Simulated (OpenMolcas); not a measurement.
**triplet [SiH3]−: levels of theory compared**

We compute a comparison of 6 runs (UHF/STO-3G, UM06-2X/STO-3G, UPBE0/STO-3G, USVWN5/STO-3G, ROMP2/STO-3G, ROCCSD(T)/STO-3G) of triplet [SiH3]−. 

The results are computed with OpenMolcas 26.06.

### Step 1. The system as given

[SiH3]−: 4 atoms, total charge -1, spin state triplet. SMILES of the parent species: `[SiH3-]`. Geometry: relaxed at PBE0-D4/def2-TZVPD. That shape belongs to the parent species and isn't relaxed for this state.

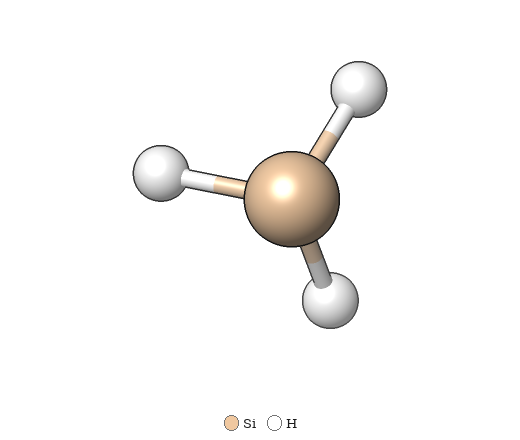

Viewed from a chosen angle; silicon light orange, hydrogen white.

### Step 2. The energy at UHF/STO-3G (run 1)

The input, mol.inp:

```
* H3Si Hartree-Fock
>>> EXPORT MOLCAS_PRINT=2

&GATEWAY
 BasLib
 $CurrDir
 Coord
 4
 angstrom
 Si       0.539700      -0.050700      -0.300900
 H        0.426600       0.622300       1.085900
 H       -0.298500      -1.283700       0.106800
 H       -0.667800       0.712200      -0.891800
 Basis
 STO-3G
 Group
 NoSym

&SEWARD

&SCF
 UHF
 Charge
 -1
 Spin
 3
 Thresholds
 1e-10 1e-07 1e-07 1e-05
 PrOrbitals
 1 1
```

The basis set STO-3G is read from a file made from the Basis Set Exchange's data (not shown).

Run with:

```bash
export MOLCAS_MEM=1860
pymolcas mol.inp > mol.log
```

The log of the run:

```text
--- Start Module: gateway ---
[...]
--- Stop Module: gateway /rc=_RC_ALL_IS_WELL_ ---
--- Start Module: seward ---
[...]
      Basis functions           12
--- Stop Module: seward /rc=_RC_ALL_IS_WELL_ ---
--- Start Module: scf ---
[...]
       Convergence after  27 Iterations
[...]
::    Total SCF energy                               -286.7930010540
[...]
      Total spin, S                                     1.0034819872
[...]
      Total electronic charge=   18.000000
      Total            charge=   -1.000000
[...]
      Dipole Moment (debye):
      Origin of the operator (angstrom)=    0.4695   -0.0441   -0.2618
                   X=  3.0591E+00               Y= -6.1339E-01               Z= -1.0702E+00           Total=  3.2985E+00
      Center of Charge (angstrom)
[...]
--- Stop Module: scf /rc=_RC_ALL_IS_WELL_ ---
[...]
```

It took 2.1 s on 1 thread of Arm Neoverse V1, shared host; peak memory 0.37 GiB.

### Step 3. A single-point energy at UM06-2X/STO-3G (run 2)

The input, mol.input:

```
* H3Si Kohn-Sham DFT
>>> EXPORT MOLCAS_PRINT=2
&GATEWAY
BasLib
$CurrDir
Coord
4
angstrom
Si       0.539700      -0.050700      -0.300900
H        0.426600       0.622300       1.085900
H       -0.298500      -1.283700       0.106800
H       -0.667800       0.712200      -0.891800
Basis
STO-3G
Group
NoSym
&SEWARD
GridInput
Grid=UltraFine
End of Grid
&SCF
UHF
Charge
-1
Spin
3
KSDFT
M062X
Thresholds
1e-10 1e-07 1e-07 1e-05
PrOrbitals
1 1
```

The basis set STO-3G is read from a file made from the Basis Set Exchange's data (not shown).

Run with:

```bash
export MOLCAS_MEM=1860
pymolcas mol.input > mol.log
```

The log of the run:

```text
--- Start Module: gateway ---
[...]
--- Stop Module: gateway /rc=_RC_ALL_IS_WELL_ ---
--- Start Module: seward ---
[...]
      Basis functions           12
--- Stop Module: seward /rc=_RC_ALL_IS_WELL_ ---
--- Start Module: scf ---
[...]
       Convergence after  29 Iterations
[...]
::    Total KS-DFT energy                            -287.4102891954
[...]
      Total spin, S                                     1.0009119889
[...]
      Total electronic charge=   18.000000
      Total            charge=   -1.000000
[...]
      Dipole Moment (debye):
      Origin of the operator (angstrom)=    0.4695   -0.0441   -0.2618
                   X=  2.7175E+00               Y= -4.7334E-01               Z= -1.0909E+00           Total=  2.9663E+00
      Center of Charge (angstrom)
[...]
--- Stop Module: scf /rc=_RC_ALL_IS_WELL_ ---
[...]
```

Run time: 13 s. Hardware: 1 thread of Arm Neoverse V1, shared host; peak memory 0.37 GiB.

Run 3 isn't shown in full; the table further down has it.

### Step 4. The energy at USVWN5/STO-3G (run 4)

The input, mol.inp:

```
* H3Si Kohn-Sham DFT
&GATEWAY
BASLIB=$CurrDir
COORD
4
angstrom
Si       0.539700      -0.050700      -0.300900
H        0.426600       0.622300       1.085900
H       -0.298500      -1.283700       0.106800
H       -0.667800       0.712200      -0.891800
BASIS=STO-3G
GROUP=NoSym
&SEWARD
GRIDINPUT
Grid=UltraFine
End of Grid
&SCF
UHF
CHARGE=-1
SPIN=3
KSDFT=SVWN5
THRESHOLDS=1e-10 1e-07 1e-07 1e-05
PRORBITALS=1 1
```

The basis set STO-3G is read from a file made from the Basis Set Exchange's data (not shown).

Run with:

```bash
export MOLCAS_MEM=1860
pymolcas mol.inp > mol.log
```

The log of the run:

```text
--- Start Module: gateway ---
[...]
--- Stop Module: gateway /rc=_RC_ALL_IS_WELL_ ---
--- Start Module: seward ---
[...]
      Basis functions           12
--- Stop Module: seward /rc=_RC_ALL_IS_WELL_ ---
--- Start Module: scf ---
[...]
       Convergence after  56 Iterations
[...]
::    Total KS-DFT energy                            -286.1654028415
[...]
      Total spin, S                                     1.0003368394
[...]
      Total electronic charge=   18.000000
      Total            charge=   -1.000000
[...]
      Dipole Moment (debye):
      Origin of the operator (angstrom)=    0.4695   -0.0441   -0.2618
                   X=  2.7296E+00               Y=  4.4692E-01               Z= -1.3757E-01           Total=  2.7693E+00
      Center of Charge (angstrom)
[...]
--- Stop Module: scf /rc=_RC_ALL_IS_WELL_ ---
[...]
```

Wall time 12 s (1 thread of Arm Neoverse V1, shared host); peak memory 0.37 GiB.

Run 5 isn't shown in full; the table further down has it.

### Step 5. A single-point energy at ROCCSD(T)/STO-3G (run 6)

The input, mol.inp:

```
>>> EXPORT MOLCAS_PRINT=2

&GATEWAY
  BasLib = $CurrDir
  Coord
  4
  angstrom
  Si       0.539700      -0.050700      -0.300900
  H        0.426600       0.622300       1.085900
  H       -0.298500      -1.283700       0.106800
  H       -0.667800       0.712200      -0.891800
  Basis = STO-3G
  Group = NoSym

&SEWARD

&SCF
  UHF
  Charge = -1
  Spin = 3
  Thresholds = 1e-10 1e-07 1e-07 1e-05
  PrOrbitals = 1 1

&RASSCF
  FileOrb = $Project.UnaOrb
  Spin = 3
  Nactel = 2 0 0
  Inactive = 8
  Ras2 = 2
  OutOrbitals = Canonical
  OrbListing = Nothing

&MOTRA
  JobIph
  Frozen = 5

&CCSDT
  CCT
  Triples = 3
  Iterations = 80
  Accuracy = 1e-08
  Extrapolation = 5 4
```

The basis set STO-3G is read from a file made from the Basis Set Exchange's data (not shown).

Run with:

```bash
export MOLCAS_MEM=1860
pymolcas mol.inp > mol.log
```

The log of the run:

```text
--- Start Module: gateway ---
[...]
--- Stop Module: gateway /rc=_RC_ALL_IS_WELL_ ---
[...]
      Basis functions           12
[...]
       Convergence after  27 Iterations
[...]
::    Total SCF energy                               -286.7930010540
[...]
      Total spin, S                                     1.0034819872
[...]
      Number of active orbitals                  2
[...]
      Spin quantum number                      1.0
[...]
      Active orbitals                            2
[...]
      Number of CSFs                             1
[...]
      Number of root(s) required                 1
[...]
      Convergence after 10 iterations
[...]
      printout of CI-coefficients larger than  0.05 for root  1
      energy=    -286.790094
      conf/sym  11     Coeff  Weight
             1  uu   1.00000 1.00000
      Natural orbitals and occupation numbers for root  1
      sym 1:   1.000000   1.000000
      ************************************************************************************************************************
      *                                                    Final results                                                     *
[...]
::    RASSCF root number  1 Total energy:   -286.79009364
[...]
      Total electronic charge=   18.000000
      Total            charge=   -1.000000
[...]
      Dipole Moment (debye):
      Origin of the operator (angstrom)=    0.4695   -0.0441   -0.2618
                   X=  3.0892E+00               Y= -6.2087E-01               Z= -1.0780E+00           Total=  3.3303E+00
      Center of Charge (angstrom)
[...]
--- Start Module: motra ---
[...]
--- Start Module: ccsdt ---
[...]
      Convergence after                    19  Iterations
      Total energy (diff) :    -286.83853944      -0.00000000
[...]
 METHOD                       : CCSD+T(CCSD)+<T3(1)WT1>+<T3(1)UT2> = CCSD(T)
[...]
       CCSD     =      -286.8385394430957
[...]
```

It took 3.3 s on 1 thread of Arm Neoverse V1, shared host; peak memory 0.37 GiB.

### Step 6. Overview of the runs

| run | level | integration grid | frozen core orbitals | energy (Eh) | HOMO energy (eV) | ⟨S²⟩ | wall time |
| --- | --- | --- | --- | --- | --- | --- | --- |
| 1 | UHF/STO-3G | – | – | -286.793001 | 11.67 | 2.010 | 2.1 s |
| 2 | UM06-2X/STO-3G | UltraFine | – | -287.410289 | 13.69 | 2.003 | 13 s |
| 3 | UPBE0/STO-3G | UltraFine | – | -287.283641 | 14.74 | 2.002 | 7.8 s |
| 4 | USVWN5/STO-3G | UltraFine | – | -286.165403 | 16.02 | 2.001 | 12 s |
| 5 | ROMP2/STO-3G | – | 5 | -286.822852 | – | – | 2.9 s |
| 6 | ROCCSD(T)/STO-3G | – | 5 | -286.839108 | – | – | 3.3 s |

### Step 7. Summary of results

| quantity | value |
| --- | --- |
| run 6: total energy | -286.83911 Eh |
| run 6: (T) correction | -0.57 mEh |

In words: Totals of different functionals can't be ranked against each other. In runs 1, 2, 3, 4 the HOMO lies above zero, so the outermost electron may be held by the basis alone. In runs 1, 2, 3, 4, 5, 6 the basis is minimal, so the values are rough. All runs together took 41 s, the longest 13 s.
